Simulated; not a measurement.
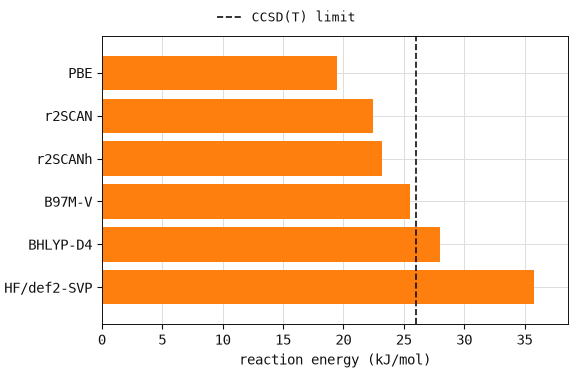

Electronic reaction energy of AlSiH₄O₂Br ([OH][Al]([Br])[O][SiH3]) + CH₄O (CO) → CH₄AlBrO₂ (C[O][Al]([OH])[Br]) + SiH₄O (O[SiH3]) (SMILES in brackets) at several levels (functionals in def2-TZVPP unless a basis is named), isolated molecules at PBE0-D4 triple-zeta geometries, minima by their frequencies, no zero-point or thermal terms. The line is frozen-core CCSD(T) at the basis limit (MP2 extrapolated from triple and quadruple zeta, plus CCSD(T) less MP2 in a smaller set). No dispersion term is added to PBE, r2SCAN and r2SCANh. The distance of HF/def2-SVP to the limit includes basis error.

Q: What range do the values span, the line included?

A: From 19.4 kJ/mol (PBE) to 35.7 kJ/mol (HF/def2-SVP).

Q: What do zero-point energy and temperature add?

A: Zero-point change −1.5 kJ/mol; at 298.15 K and 1 bar the CCSD(T) limit plus thermal terms gives an enthalpy of reaction of 24.0 and a free energy of 27.3 kJ/mol (harmonic PBE0-D4 modes, ideal gas).

Known limits of this run: no scalar relativity up to krypton; outer-core shells are correlated without core-valence functions, which makes the correlated values less sure; one conformer of each flexible molecule.
